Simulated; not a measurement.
# Interface layers in Zr/WSe2/Zr, part 3 of 6

The clean Zr/WSe2/Zr junction against two with a changed interface. Both electrodes are Zr hcp(0001); the barrier is WSe2 3R layers (two layers in the relaxed core). In the first transport cell, after relaxation, the nearest pair of electrode and barrier is Zr–Se at 2.79 Å, along the normal, at the lower face and Zr–Se at 2.79 Å, along the normal, at the upper one. Added layers are forced onto the same net, whatever their own spacing. All share a net of side 3.3 Å, which strains the lower electrode by +2.2 % and the barrier by +0.0 %, against typed lattice constants near PBE's. The first steps treat the bulk electrodes alone.

PBE+D3(BJ) DFT, plane waves, PAW files (the session's first sound run).

So far. Step 3 (Relaxation, 14 atoms): The largest force component on a free atom ends at 0.0073 eV/Å. At one or more of this run's solves the program warned of density in the dipole ramp over its bound, where dipole, forces and levels can be off.

### 4. Transmission over a wide range of energy, inserted clean, atomic planes in the barrier 6

This step: PBE DFT, plane waves, PAW files; ballistic transmission by layer matching between semi-infinite leads.

System of this step: Zr/WSe2/Zr. The cell holds 28 atoms: 22 Zr, 4 Se and 2 W. Cell: a = 3.300 Å, b = 3.300 Å, c = 78.985 Å, α = 90.0°, β = 90.0°, γ = 120.0°. Regions: left electrode, 11 atoms (11 Zr); barrier, 6 atoms (4 Se and 2 W); right electrode, 11 atoms (11 Zr). Vacuum lies along c.

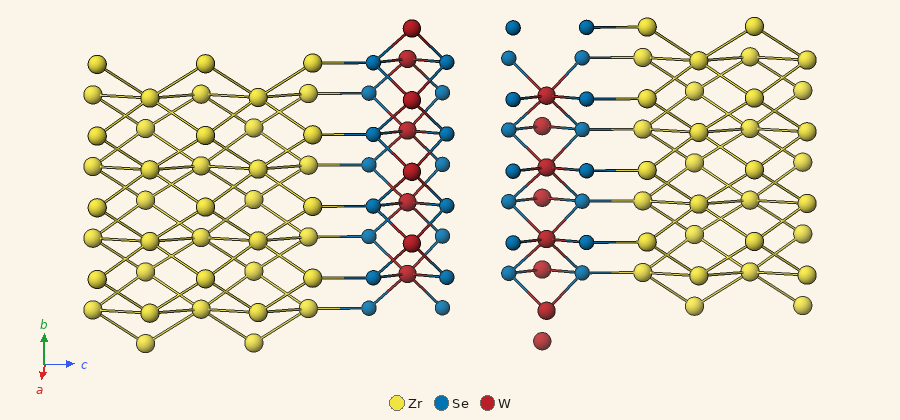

The cell of this step (zirconium yellow, selenium blue, tungsten red). Drawn is a stretch of 33 Å of the 65 Å that the atoms span along c, seen along the normal of the bc plane, with neighbouring cells across it. Bonds to atoms that aren't drawn are left out.

The relaxed core is set between ideal electrode layers (this cell holds 6 atomic planes between the electrodes; where that differs from the relaxed slab, whole periods were copied in or cut out without a new relaxation), which the solver continues as semi-infinite leads. A wide energy window on a coarse mesh (12×12) shows where the Fermi level lies against the barrier's bands; the projected density of states shows how far the metals' states reach in.

input.yaml reads:

```yaml
crystal:
  lattice:
    - [3.3, 0.0, 0.0]
    - [-1.65, 2.8578838325, 0.0]
    - [0.0, 0.0, 78.9854917698]
  atoms:
    - { symbol: Zr, position: [0.0, 0.0, 0.0886238706] }
    - { symbol: Zr, position: [0.33333333, 0.66666667, 0.1201307548] }
    - { symbol: Zr, position: [0.0, 0.0, 0.151637639] }
    - { symbol: Zr, position: [0.33333333, 0.66666667, 0.1831445233] }
    - { symbol: Zr, position: [0.0, 0.0, 0.2146514075] }
    - { symbol: Zr, position: [0.33333333, 0.66666667, 0.2461582917] }
    - { symbol: Zr, position: [0.0, 0.0, 0.2776651759] }
    - { symbol: Zr, position: [0.33333333, 0.66666667, 0.3091720602] }
    - { symbol: Zr, position: [0.0, 0.0, 0.3406789444] }
    - { symbol: Zr, position: [0.33333333, 0.66666667, 0.3721858286] }
    - { symbol: Zr, position: [0.0, 0.0, 0.4030904364] }
    - { symbol: Se, position: [0.0, 0.0, 0.4383685163] }
    - { symbol: W, position: [0.66666667, 0.33333333, 0.4599519337] }
    - { symbol: Se, position: [0.0, 0.0, 0.4811261647] }
    - { symbol: Se, position: [0.66666667, 0.33333333, 0.5188938756] }
    - { symbol: W, position: [0.33333333, 0.66666667, 0.5400527592] }
    - { symbol: Se, position: [0.66666667, 0.33333333, 0.5616409418] }
    - { symbol: Zr, position: [0.66666667, 0.33333333, 0.596910975] }
    - { symbol: Zr, position: [0.0, 0.0, 0.6278141714] }
    - { symbol: Zr, position: [0.66666667, 0.33333333, 0.6593210556] }
    - { symbol: Zr, position: [0.0, 0.0, 0.6908279398] }
    - { symbol: Zr, position: [0.66666667, 0.33333333, 0.7223348241] }
    - { symbol: Zr, position: [0.0, 0.0, 0.7538417083] }
    - { symbol: Zr, position: [0.66666667, 0.33333333, 0.7853485925] }
    - { symbol: Zr, position: [0.0, 0.0, 0.8168554767] }
    - { symbol: Zr, position: [0.66666667, 0.33333333, 0.848362361] }
    - { symbol: Zr, position: [0.0, 0.0, 0.8798692452] }
    - { symbol: Zr, position: [0.66666667, 0.33333333, 0.9113761294] }
kpoints:
  mp_grid: { grid: [12, 12, 1] }
scf:
  occupations: { method: fermi_dirac, width: 0.1 }
  max_iter: 150
hamiltonian:
  xc: pbe
output:
  transmission:
    kmesh: [12, 12]
    e_range: [-2.5, 2.5]
    de: 0.1
    leads: [[4, 6], [22, 24]]
  dos: { projected: true, e_range: [-6, 5], de: 0.05 }
  write_potential: true
  write_density: true
  volumetric_format: npy
```

On the command line:

```
$ dft run input.yaml --threads 4 --pin off --max-ram 12288MiB --backend cpu --events-out ev --progress --plain --runs-dir out
```

Numbers of over 12 decimals in the logs are rounded to 6 here.

Log:

```text
[...]
Crystal: 28 atoms, lattice volume = 744.913 Å³
Basis set: ecut = 420 eV, 14795 PW (Γ)
Bands: 214, of which v1, the nominal top of the filled ones, is band 178 counted from 1 (177 counted from 0)
Symmetry: 6 space group operations
[...]
k-points: 19 of 144 (time reversal used)
[...]
SCF iter   1: F=—  HF=-134691.157252 eV  |F-HF|=—  |Δ(HF+E_count)|=         —  Δρ=8.16e-3  dr2=1.45e2  ethr=1.77e-3  ⟨swp⟩=7.5  Hψ=14637  notcnv=0
[...]
SCF iter  11: F=-134690.780895 eV  HF=-134690.780895 eV  |F-HF|=4.33e-8  |Δ(HF+E_count)|=   4.22e-9  Δρ=7.18e-7  dr2=4.77e-8  ethr=2.81e-11  ⟨swp⟩=2.2  Hψ=7402  notcnv=0
SCF 1 converged in 11 iterations: F = -134690.780895 eV  dr2 = 4.77e-8
[...]
transmission: 154 of 1539 steps passed
transmission: 308 of 1539 steps passed
[...]
transmission: 1539 of 1539 steps passed
WARN: The output density's exchange-correlation potential varies sharply where the density is thin. Do not read a vacuum level from v_tot or v_xc, or from such a field of the output density. On a cell that repeats whose density bears no net charge and no dipole along the vacuum's axis use v_es (v_loc + v_h of the components); under efield.dipole_correction with no amplitude use v_es + v_field, which holds any externa [...]
SCF converged after 11 iterations
Free energy (F): -134690.780895 eV
[...]
Internal energy: -134689.861391 eV  (E = F + TS)
E sigma→0 (E₀):  -134690.321143 eV
Entropy (-TS):   -0.919504 eV (-32.839 meV/atom)
Fermi energy:    11.296853 eV
[...]
--- Band table (eV; the first three rows and the last of 19) ---
  k-point 0: bands = [... 174 lower, 11.8925, 11.8925, 11.8926, 11.8926, 11.9012, 11.9012, 12.0016, 12.0018, ... 32 higher]
  k-point 1: bands = [... 174 lower, 11.8211, 11.8218, 11.9029, 11.9029, 11.9055, 11.9055, 11.9615, 11.9631, ... 32 higher]
  k-point 2: bands = [... 174 lower, 11.2981, 11.2984, 11.4992, 11.5041, 11.5538, 11.5986, 11.7866, 11.7873, ... 32 higher]
  k-point 18: bands = [... 174 lower, 10.6367, 10.6382, 11.2782, 11.2788, 11.3013, 11.3085, 11.3089, 11.3102, ... 32 higher]
--- Transmission ---
  basis      : 85 plane waves across, 81 finite elements along
  points     : 19, standing for a mesh of 12 x 12
  energies   : 51 from -2.500000 to 2.500000 eV about the Fermi level, 0.100000 eV apart; the leads are filled to 0.000000 eV, and channels, transmission and decay are at 0.000000 eV
  crystal 0  : Zr2, at the sites [4, 6], period 4.9772 Å, over 24.89 Å; its Hamiltonian steps by up to 80.8 meV: too much for a lead, lay more layers or, if its atoms are ordered, name the step of that order
    offset         : up to 0.0000 Å between an atom of the period and one for which it stands
    channels       : 6.944444e-1 a spin
    conductance    : none, the energies end too early or step too widely for 300 K: set another output.transmission.e_range or a lower de, or, where they end at an eighth of basis.ecutwfc, a higher one
    slowest decay  : 0.0765 /Å at (0.2500, 0.1667)
[...]
channels       : 6.944444e-1 a spin
[...]
slowest decay  : 0.0775 /Å at (0.2500, 0.1667)
  junction   : crystal 0 to crystal 1, 18.90 to 56.51 Å
    transmission   : 8.362070e-3 a spin
[...]
```

The job ended after 5 min (4 threads of Arm Neoverse V2, shared host; peak memory 5.2 GiB).

This step gave:

- free energy: -134690.7809 eV
- Fermi energy: 11.30 eV
- level to which the leads are filled: 0 eV from the Fermi level
- transmission at the Fermi level (a spin, zone mean): 0.008362
- channels of the lower lead: 0.6944
- channels of the upper lead: 0.6944
- potential step in the lower lead: 80.8 meV
- potential step in the upper lead: 31.3 meV

One spin. The transmission, zone mean by energy, zero at the Fermi level:

| energy (eV) | transmission, zone mean |
| --- | --- |
| -2.50 | 0.0755 |
| -2.20 | 0.0132 |
| -1.90 | 0.00661 |
| -1.60 | 0.00533 |
| -1.30 | 4.7e-4 |
| -1.00 | 0.00180 |
| -0.70 | 0.0225 |
| -0.40 | 0.0207 |
| -0.10 | 0.00615 |
| 0.00 | 0.00836 |
| 0.10 | 0.0288 |
| 0.40 | 0.0389 |
| 0.70 | 0.205 |
| 1.00 | 0.0730 |
| 1.30 | 0.431 |
| 1.60 | 0.140 |
| 1.80 | 0.194 |
| 1.90 | 0.152 |
| 2.20 | 0.298 |
| 2.30 | 0.362 |
| 2.50 | 0.226 |

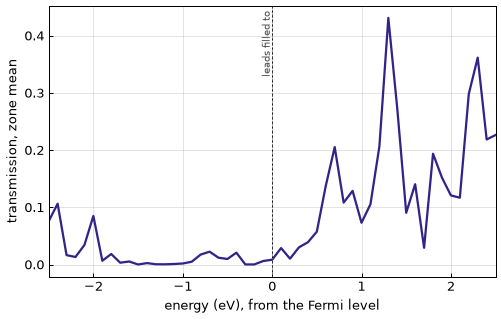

Transmission, zone mean, plotted against energy.

One spin. Open channels, zone mean against energy, zero at the Fermi level:

| energy (eV) | lower lead | upper lead |
| --- | --- | --- |
| -2.50 | 1 | 1 |
| -2.20 | 0.625 | 0.625 |
| -1.90 | 0.868 | 0.868 |
| -1.60 | 0.701 | 0.701 |
| -1.30 | 0.910 | 0.910 |
| -1.00 | 1.35 | 1.35 |
| -0.70 | 1.69 | 1.69 |
| -0.40 | 0.688 | 0.688 |
| -0.10 | 0.542 | 0.542 |
| 0.00 | 0.694 | 0.694 |
| 0.10 | 0.861 | 0.861 |
| 0.40 | 1.16 | 1.16 |
| 0.70 | 1.40 | 1.40 |
| 1.00 | 1.30 | 1.30 |
| 1.30 | 1.40 | 1.40 |
| 1.60 | 1.22 | 1.17 |
| 1.90 | 1.10 | 1.10 |
| 2.20 | 1.01 | 1.01 |
| 2.50 | 1.09 | 1.09 |

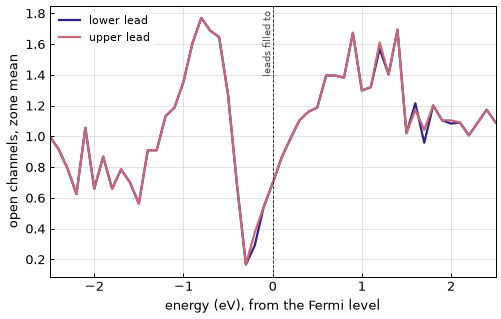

Open channels, zone mean against energy.

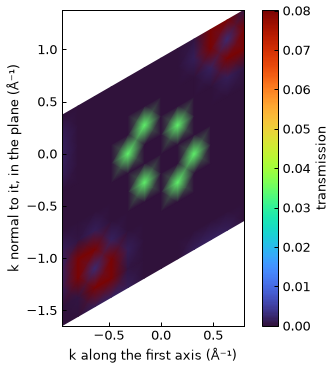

Transmission over k1 and k2. At 0.0000 eV from the Fermi level.

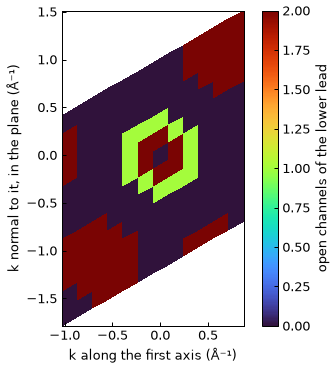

Open channels of the lower lead over k1 and k2. At 0.0000 eV from the Fermi level.

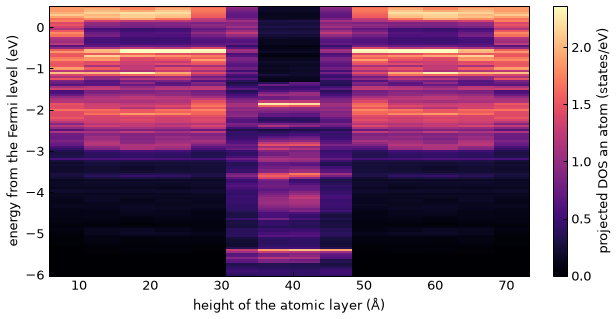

Projected DOS an atom over height of the atomic layer and energy from the Fermi level. Layers: Zr Zr Zr Zr Zr Zr Zr Zr Zr Zr Zr Se W Se Se W Se Zr Zr Zr Zr Zr Zr Zr Zr Zr Zr Zr; projections on atoms miss part of the total, and the computed bands can run out at the top of the range; a column is the mean of 2 neighbouring layers, the last of those left over.

At the Fermi level the transmission is 0.0084, as a zone mean for one spin on this coarse mesh. At the Fermi level the layers of this cell's barrier hold from 0.072 to 0.51 states an eV and atom: none is empty there, through tails of the electrodes' states or through bands of its own. In the worse lead the potential repeats within 81 meV, which the program flags as too much for a lead, so G carries that doubt.

### 5. Conductance on a fine mesh, inserted clean, atomic planes in the barrier 6

The conductance needs T(E) within ten thermal energies of the Fermi level, on steps under 1.5 kT, and a finer mesh (30×30), since the current can rest on few wavevectors.

Changes to input.yaml since step 4:

```diff
@@ -43,9 +43,5 @@
   transmission:
-    kmesh: [12, 12]
-    e_range: [-2.5, 2.5]
-    de: 0.1
+    kmesh: [30, 30]
+    e_range: [-0.26, 0.27]
+    de: 0.0375
     leads: [[4, 6], [22, 24]]
-  dos: { projected: true, e_range: [-6, 5], de: 0.05 }
-  write_potential: true
-  write_density: true
-  volumetric_format: npy
```

Log:

```text
[...]
Crystal: 28 atoms, lattice volume = 744.913 Å³
Basis set: ecut = 420 eV, 14795 PW (Γ)
Bands: 214, of which v1, the nominal top of the filled ones, is band 178 counted from 1 (177 counted from 0)
Symmetry: 6 space group operations
[...]
k-points: 19 of 144 (time reversal used)
[...]
SCF iter   1: F=—  HF=-134691.157252 eV  |F-HF|=—  |Δ(HF+E_count)|=         —  Δρ=8.16e-3  dr2=1.45e2  ethr=1.77e-3  ⟨swp⟩=7.5  Hψ=14637  notcnv=0
[...]
SCF iter  11: F=-134690.780895 eV  HF=-134690.780895 eV  |F-HF|=4.33e-8  |Δ(HF+E_count)|=   4.22e-9  Δρ=7.18e-7  dr2=4.77e-8  ethr=2.81e-11  ⟨swp⟩=2.2  Hψ=7402  notcnv=0
SCF 1 converged in 11 iterations: F = -134690.780895 eV  dr2 = 4.77e-8
[...]
transmission: 700 of 6916 steps passed
transmission: 1384 of 6916 steps passed
[...]
transmission: 6916 of 6916 steps passed
SCF converged after 11 iterations
Free energy (F): -134690.780895 eV
[...]
Internal energy: -134689.861391 eV  (E = F + TS)
E sigma→0 (E₀):  -134690.321143 eV
Entropy (-TS):   -0.919504 eV (-32.839 meV/atom)
Fermi energy:    11.296853 eV
[...]
--- Band table (eV; the first three rows and the last of 19) ---
  k-point 0: bands = [... 174 lower, 11.8925, 11.8925, 11.8926, 11.8926, 11.9012, 11.9012, 12.0016, 12.0018, ... 32 higher]
  k-point 1: bands = [... 174 lower, 11.8211, 11.8218, 11.9029, 11.9029, 11.9055, 11.9055, 11.9615, 11.9631, ... 32 higher]
  k-point 2: bands = [... 174 lower, 11.2981, 11.2984, 11.4992, 11.5041, 11.5538, 11.5986, 11.7866, 11.7873, ... 32 higher]
  k-point 18: bands = [... 174 lower, 10.6367, 10.6382, 11.2782, 11.2788, 11.3013, 11.3085, 11.3089, 11.3102, ... 32 higher]
--- Transmission ---
  basis      : 85 plane waves across, 76 finite elements along
  points     : 91, standing for a mesh of 30 x 30
  filling    : by the input's occupations and mesh, since the crystals that have channels conduct as metals do. If one of these is a semiconductor, that mesh has misplaced its level
[...]
filled         : 48.0 meV under the level at which it is neutral
    channels       : 6.311111e-1 a spin
    conductance    : 5.2189e14 S/m² at 300 K; may be off by some 0.0 % by where its bands' edges are placed, 6.4 % from the k-mesh, 9.5 % from the distance to neutral
    slowest decay  : 0.0265 /Å at (0.3000, 0.1667)
[...]
filled         : 50.6 meV under the level at which it is neutral
    channels       : 6.044444e-1 a spin
[...]
slowest decay  : 0.0127 /Å at (0.2333, 0.2000)
  junction   : crystal 0 to crystal 1, 18.90 to 56.51 Å
    transmission   : 1.087398e-2 a spin
    conductance    : 9.7575e12 S/m² at 300 K (9.0680e12 on every other point, 9.7743e12 on every other energy)
    error estimate : 0.2 % from the energy spacing and 11.2 % from band edges of the leads and from resonances (wavevectors taken as independent; lower de), 36.2 % from the k-mesh, 662.7 % from the steps of its leads' Hamiltonians or their offsets (lay more layers), 56.6 % from the distance to neutral
    resistance     : 1.0058e-1 Ω µm² beyond half of each lead's own
```

The job ended after 8.2 min (4 threads; peak memory 4.3 GiB; 25 min of CPU time).

Numbers from this step:

```
transmission at the Fermi level (a spin, zone mean) : 0.01087
channels of the lower lead                          : 0.6311
channels of the upper lead                          : 0.6044
ballistic conductance of the lower lead             : 5.22e14 S/m²
ballistic conductance of the upper lead             : 5.22e14 S/m²
junction conductance                                : 9.76e12 S/m²
error estimates by source, in the log's order       : 0.2, 11.2, 36.2, 662.7, 56.6 %
resistance-area product beyond the leads            : 0.1006 Ω um²
```

One spin. Transmission, zone mean against energy, zero at the Fermi level:

| energy (eV) | transmission, zone mean |
| --- | --- |
| -0.260 | 0.00336 |
| -0.223 | 0.00190 |
| -0.185 | 0.00507 |
| -0.147 | 0.00473 |
| -0.110 | 0.00324 |
| -0.072 | 0.00509 |
| -0.035 | 0.00719 |
| 0.003 | 0.0109 |
| 0.040 | 0.0165 |
| 0.077 | 0.0259 |
| 0.115 | 0.0236 |
| 0.152 | 0.0238 |
| 0.190 | 0.0154 |
| 0.228 | 0.0218 |
| 0.265 | 0.0237 |

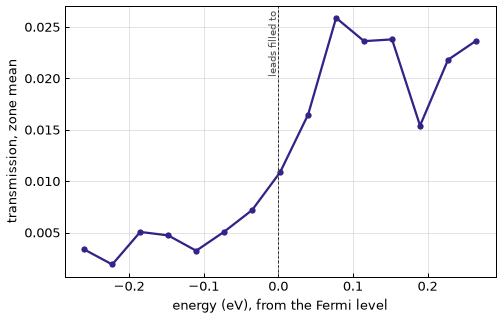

Transmission, zone mean against energy.

One spin. The open channels, zone mean by energy, zero at the Fermi level:

| energy (eV) | lower lead | upper lead |
| --- | --- | --- |
| -0.260 | 0.28 | 0.28 |
| -0.223 | 0.327 | 0.327 |
| -0.185 | 0.413 | 0.413 |
| -0.147 | 0.467 | 0.467 |
| -0.110 | 0.493 | 0.493 |
| -0.072 | 0.613 | 0.607 |
| -0.035 | 0.616 | 0.613 |
| 0.003 | 0.631 | 0.604 |
| 0.040 | 0.678 | 0.678 |
| 0.077 | 0.758 | 0.731 |
| 0.115 | 0.831 | 0.804 |
| 0.152 | 0.844 | 0.844 |
| 0.190 | 1.06 | 1.06 |
| 0.228 | 1.14 | 1.13 |
| 0.265 | 1.13 | 1.12 |

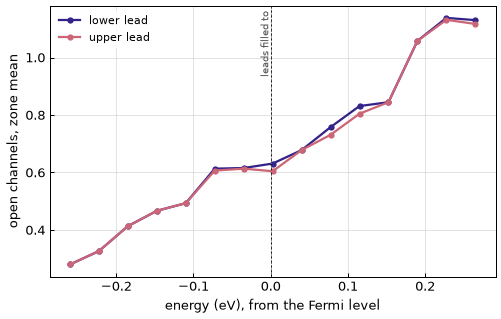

Open channels, zone mean against energy.

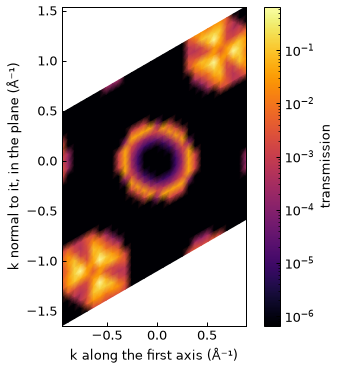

Transmission over k1 and k2. At 0.0025 eV from the Fermi level; zeros and values more than six decades under the largest are shown at that floor.

G = 9.8e12 S/m² (1/G = 0.102 Ω µm²). The largest error estimate is 663 %, from the leads' potential steps. In the worse lead the potential repeats within 81 meV, which the program flags as too much for a lead, so G carries that doubt. By hand, Landauer's formula with T at one energy: G = (e²/h) ΣT / A = 3.874e-5 S × 0.0217 / 9.431 Å² = 8.9e12 S/m², with T summed over both spins. The printed value averages T over the Fermi window and is 1.1 times this.

[end of part 3 of 6]

[Logs are printed without paths, hosts, clocks, repeated set-up lines and the standing remarks that a program may print on its own settings, such as how far it seeks lower states.]

[Hosts, paths, dates, database ids (printed as entryN), source tags and the programs' standing remarks are cut or masked in the printed files.]
